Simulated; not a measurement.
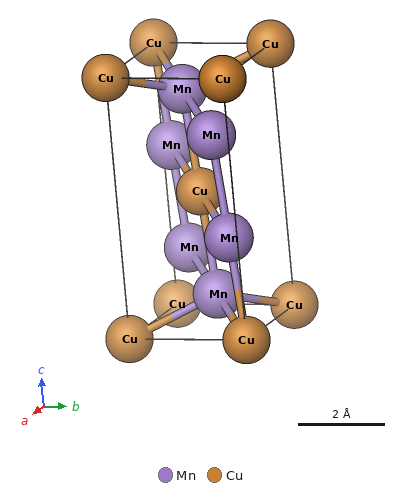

Figure 1. The input geometry (ball-and-stick view of the reduced cell, seen slightly off an axis). An atom can appear more than once, as a periodic image. Near neighbours in the periodic cell (some may lie outside the picture): Mn has 4 Cu at 2.46 Å and 4 Mn at 2.46 Å; Mn has 8 Mn at 2.46 Å; Cu has 8 Mn at 2.46 Å.

**Single-point calculation of Mn3Cu (part 1 of 2)**

Mn3Cu (8 atoms in the cell), computed with DFT PBEsol, scalar-relativistic, plane waves, PAW, spin-polarised.

The structure was built on a prototype by a generator; it need not be a known phase. It belongs to a series of runs on one base structure; here: antiferromagnetic, doubled cell, propagation vector (0, 0, 1/2). Figures and captions count atoms from 1; the log counts them from 0 in places.

Input
```yaml
crystal:
  lattice:
    - [0.0, 2.8388306464, 2.8388306464]
    - [2.8388306464, 0.0, 2.8388306464]
    - [5.6776612928, 5.6776612928, 0.0]
  atoms:
    - { symbol: Mn, position: [0.25, 0.25, 0.125], spin: 4.0 }
    - { symbol: Mn, position: [0.75, 0.75, 0.375], spin: 4.0 }
    - { symbol: Mn, position: [0.5, 0.5, 0.25], spin: 4.0 }
    - { symbol: Cu, position: [1.0, 0.0, 0.0] }
    - { symbol: Mn, position: [0.25, 0.25, 0.625], spin: -4.0 }
    - { symbol: Mn, position: [0.75, 0.75, 0.875], spin: -4.0 }
    - { symbol: Mn, position: [0.5, 0.5, 0.75], spin: -4.0 }
    - { symbol: Cu, position: [1.0, 0.0, 0.5] }
basis:
  ecutwfc: 420
kpoints:
  mp_grid: { grid: [12, 12, 6] }
hamiltonian:
  xc: pbesol
scf:
  occupations: { method: gaussian, width: 0.1 }
  lower_state_search: "off"
output:
  forces: true
  stress: true
  eigenvalues: true
  populations: true
magnetization:
  spin_polarized: true
```

Run on 1 thread of Intel Xeon @ 2.50GHz (Skylake/Cascade Lake), 192 GiB of memory available, shared host.

Run as:
```bash
dft run input.yaml --threads 1 --pin off --max-ram 2560MiB --backend cpu --events-out ev --progress --plain --runs-dir out
```

The program's output
```
Engine: dft, x86_64-unknown-linux-gnu
Pseudopotentials: kind: paw
Pseudopotential: Mn, paw, valence charge 15, recommended cutoff 420 eV (normal), Mn.paw
Pseudopotential: Cu, paw, valence charge 19, recommended cutoff 420 eV (normal), Cu.paw
Functional definition: PBEsol
  exchange = pbesol_x
  correlation = pbesol_c
Crystal: 8 atoms, lattice volume = 91.512 Å³
Basis set: ecut = 420 eV, 1779 PW (Γ), exchange–correlation on 54×54×108 points (8 copies of the dense FFT grid, shifted against one another)
Bands: 92, of which v1, the nominal top of the filled ones, is band 64 counted from 1 (63 counted from 0)
Symmetry: 12 space group operations
Space group: R-3m (ITA 166), of the structure as read, at distance tolerance 4.5e-5 Å
Magnetic group: BNS 166.102 (UNI 1332), of the structure as read, at distance tolerance 4.5e-5 Å
k-points: 98 of 864
Non-local potential: Mn, projectors of the file, l = 0: 3, l = 1: 2, l = 2: 3, l = 3: 1
Non-local potential: Cu, projectors of the file, l = 0: 3, l = 1: 2, l = 2: 3, l = 3: 1
PAW form: soft (Blöchl's): semilocal exchange-correlation on the pseudo side does not see the compensation charge
PAW frozen core: Mn, regenerated for the run's functional, and the local potential with it (the file was generated under x = pbe(κ = 0.804, μ = 0.2195149727645171), c = pbe(β = 0.06672455060314922))
PAW frozen core: Cu, regenerated for the run's functional, and the local potential with it (the file was generated under x = pbe(κ = 0.804, μ = 0.2195149727645171), c = pbe(β = 0.06672455060314922))
PAW one-centre angular grid: Mn, 590 points (default); XC on 64 Gauss nodes
PAW one-centre angular grid: Cu, 590 points (default); XC on 64 Gauss nodes
Initial density: superposition of atomic densities (chi_scale 0.1, normalization cell)
Starting moments: Σ|m| = 24 μB on 6 of 8 sites
Starting magnetic order: antiferromagnet; a translation exchanges its spin sublattices: spin-degenerate at every k-point
Initial wavefunctions: pseudopotential atomic-orbital guess
Functional: x = pbesol(κ = 0.804, μ = 0.12345679012345678), c = pbesol(β = 0.046)
SCF iter   1: F=—  HF=-36405.376845 eV  |F-HF|=—  |Δ(HF+E_count)|=         —  Δρ=4.31e-1 (↑4.31e-1 ↓4.31e-1)  dr2=5.53e2  dr2_m=9.97e0  M=0.000 μB ∫|m|=15.202 μB  β_m=0.30  ethr=3.10e-3  ⟨swp⟩=4.3  Hψ=27920  notcnv=0  defer=329
preconditioner: auto → Kerker (q_TF=auto, 2.885 Å⁻¹)  [metal: Δε(μ)=0.008 eV  Ē_g=8.762 eV  σ=0.100 eV  W_gap=0.04  n_scr=36 (ndim 8)  ℏωp=31.1 eV  f_vac=0.000  D(μ)=7.27/eV (n_scr^D=90)]
spin=Collinear: Kerker preconditioning applied to the charge; magnetization (m = ρ↑ − ρ↓) channel mixes plain (no charge-response kernel on spin).
SCF iter   2: F=—  HF=-36421.830572 eV  |F-HF|=—  |Δ(HF+E_count)|=    1.65e1  Δρ=2.49e-1 (↑2.49e-1 ↓2.49e-1)  dr2=1.02e2  dr2_m=1.23e1  M=0.000 μB ∫|m|=15.805 μB  β_m=0.30  ethr=3.10e-3  ⟨swp⟩=4.0  Hψ=28231  notcnv=0  defer=1948
Mixer restart at iter 2: flushing history
spin-set hold released at iteration 2 (the charge has settled, or the pull on large starting moments outlasts its swing): the magnetisation degrees of freedom join the quasi-Newton model from the next iteration; the mixer history was flushed
SCF iter   3: F=—  HF=-36385.858428 eV  |F-HF|=—  |Δ(HF+E_count)|=    3.60e1  Δρ=6.72e-2 (↑6.72e-2 ↓6.72e-2)  dr2=1.58e0  dr2_m=3.21e0  M=0.000 μB ∫|m|=16.649 μB  β_m=0.32  ethr=3.10e-3  ⟨swp⟩=4.0  Hψ=22021  notcnv=0  defer=1835
SCF iter   4: F=—  HF=-36386.528329 eV  |F-HF|=—  |Δ(HF+E_count)|=   6.70e-1  Δρ=5.48e-2 (↑5.48e-2 ↓5.48e-2)  dr2=8.63e-1  dr2_m=2.25e0  M=0.000 μB ∫|m|=15.897 μB  β_m=0.66  ethr=1.24e-3  ⟨swp⟩=2.3  Hψ=13895  notcnv=0  defer=1795
SCF iter   5: F=—  HF=-36388.077912 eV  |F-HF|=—  |Δ(HF+E_count)|=    1.55e0  Δρ=7.17e-2 (↑7.17e-2 ↓7.17e-2)  dr2=1.35e1  dr2_m=1.14e0  M=0.000 μB ∫|m|=14.794 μB  β_m=0.30  ethr=6.74e-4  ⟨swp⟩=3.1  Hψ=16287  notcnv=0  defer=1705  recentre
SCF iter   6: F=—  HF=-36387.432979 eV  |F-HF|=—  |Δ(HF+E_count)|=   6.45e-1  Δρ=3.79e-2 (↑3.79e-2 ↓3.79e-2)  dr2=5.05e-1  dr2_m=1.07e0  M=0.000 μB ∫|m|=14.223 μB  β_m=0.56  ethr=6.74e-4  ⟨swp⟩=4.2  Hψ=16133  notcnv=0  defer=1707
SCF iter   7: F=—  HF=-36387.891993 eV  |F-HF|=—  |Δ(HF+E_count)|=   4.59e-1  Δρ=2.25e-2 (↑2.25e-2 ↓2.25e-2)  dr2=1.40e0  dr2_m=1.42e-1  M=0.000 μB ∫|m|=11.100 μB  β_m=0.65  ethr=3.95e-4  ⟨swp⟩=2.3  Hψ=16954  notcnv=0  defer=1713
SCF iter   8: F=—  HF=-36388.022767 eV  |F-HF|=—  |Δ(HF+E_count)|=   1.31e-1  Δρ=2.83e-2 (↑2.83e-2 ↓2.83e-2)  dr2=2.15e0  dr2_m=1.09e-1  M=0.000 μB ∫|m|=11.290 μB  β_m=0.83  ethr=3.95e-4  ⟨swp⟩=2.7  Hψ=14441  notcnv=0  defer=1709
SCF iter   9: F=—  HF=-36387.987613 eV  |F-HF|=—  |Δ(HF+E_count)|=   3.52e-2  Δρ=1.50e-2 (↑1.50e-2 ↓1.50e-2)  dr2=5.77e-1  dr2_m=3.31e-2  M=0.000 μB ∫|m|=11.198 μB  β_m=0.84  ethr=3.95e-4  ⟨swp⟩=2.1  Hψ=11152  notcnv=0  defer=1695
SCF iter  10: F=—  HF=-36387.959383 eV  |F-HF|=—  |Δ(HF+E_count)|=   2.82e-2  Δρ=9.52e-3 (↑9.52e-3 ↓9.52e-3)  dr2=6.04e-2  dr2_m=5.53e-2  M=0.000 μB ∫|m|=10.908 μB  β_m=0.42  ethr=3.95e-4  ⟨swp⟩=2.0  Hψ=11687  notcnv=0  defer=1695
SCF iter  11: F=—  HF=-36388.005577 eV  |F-HF|=—  |Δ(HF+E_count)|=   4.62e-2  Δρ=1.04e-2 (↑1.04e-2 ↓1.04e-2)  dr2=7.08e-2  dr2_m=7.08e-2  M=0.000 μB ∫|m|=10.660 μB  β_m=0.31  ethr=4.72e-5  ⟨swp⟩=1.6  Hψ=10642  notcnv=0  defer=1679
SCF iter  12: F=—  HF=-36388.095083 eV  |F-HF|=—  |Δ(HF+E_count)|=   8.95e-2  Δρ=1.05e-2 (↑1.05e-2 ↓1.05e-2)  dr2=2.86e-2  dr2_m=8.08e-2  M=0.000 μB ∫|m|=11.508 μB  β_m=0.98  ethr=4.72e-5  ⟨swp⟩=2.3  Hψ=12757  notcnv=0  defer=1679
SCF iter  13: F=—  HF=-36388.220704 eV  |F-HF|=—  |Δ(HF+E_count)|=   1.26e-1  Δρ=1.31e-2 (↑1.31e-2 ↓1.31e-2)  dr2=2.51e-1  dr2_m=6.57e-2  M=0.000 μB ∫|m|=12.671 μB  β_m=0.36  ethr=2.23e-5  ⟨swp⟩=2.3  Hψ=15539  notcnv=0  defer=1682  recentre
SCF iter  14: F=—  HF=-36388.220133 eV  |F-HF|=—  |Δ(HF+E_count)|=   5.71e-4  Δρ=1.29e-2 (↑1.29e-2 ↓1.29e-2)  dr2=2.58e-1  dr2_m=5.55e-2  M=0.000 μB ∫|m|=13.023 μB  β_m=0.45  ethr=2.23e-5  ⟨swp⟩=2.0  Hψ=16246  notcnv=0  defer=1693
SCF iter  15: F=—  HF=-36388.301443 eV  |F-HF|=—  |Δ(HF+E_count)|=   8.13e-2  Δρ=1.67e-2 (↑1.67e-2 ↓1.67e-2)  dr2=6.48e-1  dr2_m=2.71e-2  M=0.000 μB ∫|m|=14.264 μB  β_m=1.00  ethr=2.23e-5  ⟨swp⟩=2.4  Hψ=14603  notcnv=0  defer=1694
SCF iter  16: F=—  HF=-36388.202800 eV  |F-HF|=—  |Δ(HF+E_count)|=   9.86e-2  Δρ=1.20e-2 (↑1.20e-2 ↓1.20e-2)  dr2=2.41e-1  dr2_m=5.77e-2  M=0.000 μB ∫|m|=12.255 μB  β_m=0.59  ethr=2.23e-5  ⟨swp⟩=2.4  Hψ=16008  notcnv=0  defer=1701
SCF iter  17: F=—  HF=-36388.276213 eV  |F-HF|=—  |Δ(HF+E_count)|=   7.34e-2  Δρ=6.30e-3 (↑6.30e-3 ↓6.30e-3)  dr2=2.75e-2  dr2_m=2.24e-2  M=0.000 μB ∫|m|=13.400 μB  β_m=0.32  ethr=2.23e-5  ⟨swp⟩=2.1  Hψ=15970  notcnv=0  defer=1709
SCF iter  18: F=—  HF=-36388.244387 eV  |F-HF|=—  |Δ(HF+E_count)|=   3.18e-2  Δρ=8.22e-3 (↑8.22e-3 ↓8.22e-3)  dr2=5.18e-2  dr2_m=4.05e-2  M=0.000 μB ∫|m|=14.714 μB  β_m=0.53  ethr=2.15e-5  ⟨swp⟩=2.6  Hψ=15208  notcnv=0  defer=1713
SCF iter  19: F=—  HF=-36388.280387 eV  |F-HF|=—  |Δ(HF+E_count)|=   3.60e-2  Δρ=1.46e-3 (↑1.46e-3 ↓1.46e-3)  dr2=3.46e-3  dr2_m=7.32e-4  M=0.000 μB ∫|m|=14.061 μB  β_m=0.61  ethr=2.15e-5  ⟨swp⟩=2.2  Hψ=13361  notcnv=0  defer=1709
SCF iter  20: F=—  HF=-36388.280902 eV  |F-HF|=—  |Δ(HF+E_count)|=   5.14e-4  Δρ=3.06e-4 (↑3.06e-4 ↓3.06e-4)  dr2=1.94e-4  dr2_m=2.77e-5  M=0.000 μB ∫|m|=13.950 μB  β_m=0.63  ethr=2.70e-6  ⟨swp⟩=1.8  Hψ=10321  notcnv=0  defer=1705
SCF iter  21: F=—  HF=-36388.280927 eV  |F-HF|=—  |Δ(HF+E_count)|=   2.49e-5  Δρ=2.24e-4 (↑2.24e-4 ↓2.24e-4)  dr2=1.36e-4  dr2_m=1.07e-5  M=0.000 μB ∫|m|=13.944 μB  β_m=0.72  ethr=1.52e-7  ⟨swp⟩=2.0  Hψ=10238  notcnv=0  defer=1705
SCF iter  22: F=—  HF=-36388.280932 eV  |F-HF|=—  |Δ(HF+E_count)|=   5.24e-6  Δρ=1.69e-4 (↑1.69e-4 ↓1.69e-4)  dr2=5.98e-5  dr2_m=6.12e-6  M=0.000 μB ∫|m|=13.931 μB  β_m=0.60  ethr=1.06e-7  ⟨swp⟩=2.0  Hψ=9904  notcnv=0  defer=1705
SCF iter  23: F=—  HF=-36388.280930 eV  |F-HF|=—  |Δ(HF+E_count)|=   2.16e-6  Δρ=7.85e-5 (↑7.85e-5 ↓7.85e-5)  dr2=1.17e-5  dr2_m=2.10e-6  M=0.000 μB ∫|m|=13.931 μB  β_m=0.78  ethr=4.67e-8  ⟨swp⟩=2.0  Hψ=9401  notcnv=0  defer=1705
SCF iter  24: F=—  HF=-36388.280930 eV  |F-HF|=—  |Δ(HF+E_count)|=   4.15e-7  Δρ=3.44e-5 (↑3.44e-5 ↓3.44e-5)  dr2=1.46e-6  dr2_m=5.61e-7  M=0.000 μB ∫|m|=13.939 μB  β_m=0.89  ethr=9.11e-9  ⟨swp⟩=2.0  Hψ=10446  notcnv=0  defer=1705
SCF iter  25: F=-36388.280931 eV  HF=-36388.280931 eV  |F-HF|=1.69e-8  |Δ(HF+E_count)|=   3.63e-7  Δρ=1.01e-5 (↑1.01e-5 ↓1.01e-5)  dr2=1.10e-8  dr2_m=8.00e-8  M=0.000 μB ∫|m|=13.937 μB  ethr=7.81e-11  ⟨swp⟩=10.1  Hψ=50321  notcnv=0
SCF 1 converged in 25 iterations: F = -36388.280931 eV  dr2 = 1.10e-8
  greatest PAW one-centre occupation: 1.001 electrons in one spin orbital (limit 2), on the Mn atom at site 5 (counted from 0), in its partial waves of l = 1
```

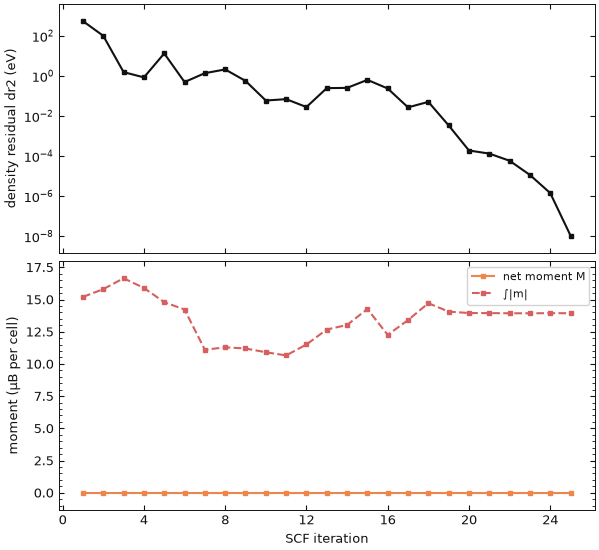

Figure 2. Convergence of the self-consistent field: density residual dr2 and magnetic moment against the SCF iteration. The residual falls unevenly and jumps up by a factor of two or more 4 times on the way down. The net moment stays at 0.0 μB per cell.

```
SCF converged after 25 iterations
Magnetization: 0.0000 μB (64.0000 up, 64.0000 down)
Absolute magnetization: 13.9705 μB (∫|ρ↑−ρ↓|, with the PAW one-centre terms)
Spin contamination: 5.8390 ħ² per cell (⟨S²⟩ above its minimum at these occupations)
Per-site moments (μB) at R_I (Å): [(2.516282459142043, 1.014131025939982), (2.516282459142043, 1.014131025939982), (-1.4910202439133675, 1.0141310259399816), (1.075856476108214e-15, 1.0141310259399816), (-2.516282459142043, 1.014131025939982), (-2.5162824591420434, 1.0141310259399816), (1.4910202439133673, 1.014131025939982), (-1.0508565814339055e-15, 1.014131025939982)]
Free energy (F): -36388.280931 eV
Harris-Foulkes:  -36388.280931 eV  (|F-HF|=1.69e-8)
Internal energy: -36388.248945 eV  (E = F + TS)
E sigma→0 (E₀):  -36388.264938 eV
Entropy (-TS):   -0.031985 eV (-3.998 meV/atom)
Fermi energy:    18.805300 eV
```
